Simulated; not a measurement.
# ClH6O2PSi: the cost of one run

Method: RKS CAM-B3LYP-D4/def2-SVP.

**1. The system as given**

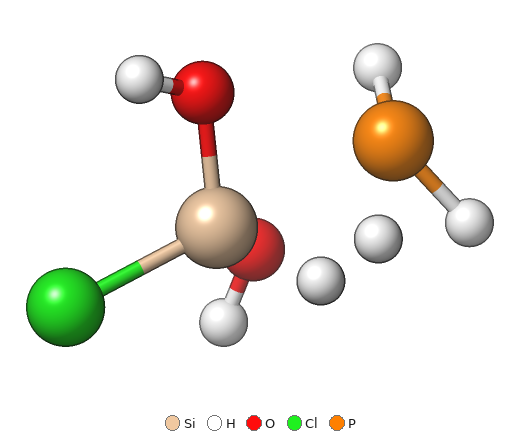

The starting structure, seen from a chosen angle (silicon light orange, hydrogen white, oxygen red, chlorine green, phosphorus orange).

Structure file:

```xyz
11

Si    0.0000    0.0000    0.0000
H     0.0000    0.0000    1.8100
O     1.5842    0.0000   -0.5594
H     1.9006   -0.9521   -0.6761
O    -0.7913    1.3709   -0.5594
H    -1.7491    1.1401   -0.7818
Cl   -1.0032   -1.7381   -0.7093
P     1.3006    1.9614    0.7820
H     2.3929    1.5203    1.5749
H     1.7909    2.6825   -0.3388
H     0.5245    0.7910    1.8858
```

**2. A restrained relaxation towards end A**

Springs on the bonds that form and break draw the guess towards this end; the thresholds are loose.

File input.yaml:

```yaml
crystal:
  periodic: [false, false, false]
  atoms:
    - { symbol: Si, position_ang: [0.0, 0.0, 0.0] }
    - { symbol: H, position_ang: [0.0, 0.0, 1.81] }
    - { symbol: O, position_ang: [1.5842, 0.0, -0.5594] }
    - { symbol: H, position_ang: [1.9006, -0.9521, -0.6761] }
    - { symbol: O, position_ang: [-0.7913, 1.3709, -0.5594] }
    - { symbol: H, position_ang: [-1.7491, 1.1401, -0.7818] }
    - { symbol: Cl, position_ang: [-1.0032, -1.7381, -0.7093] }
    - { symbol: P, position_ang: [1.3006, 1.9614, 0.782] }
    - { symbol: H, position_ang: [2.3929, 1.5203, 1.5749] }
    - { symbol: H, position_ang: [1.7909, 2.6825, -0.3388] }
    - { symbol: H, position_ang: [0.5245, 0.791, 1.8858] }
basis:
  gaussian: { orbitals: def2-SVP }
hamiltonian:
  xc: cam_b3lyp
  dispersion: d4
relax:
  f_tol: 0.15
  max_steps: 25
  restrain:
    - { distance: [0, 7], at: 3.38, k: 30.0 }
    - { distance: [10, 1], at: 1.86, k: 30.0 }
    - { distance: [0, 1], at: 1.46, k: 30.0 }
    - { distance: [10, 7], at: 1.42, k: 30.0 }
```

Started as:

```sh
$ dft run input.yaml --threads 4 --pin off --max-ram 5120MiB --backend cpu --events-out ev --progress --plain --runs-dir out
```

**Question.** How long does this run take on 4 threads of AMD EPYC 9R45 (Zen 5), shared host, and how much memory does it need?

About 13 s, with a peak of 0.35 GiB.
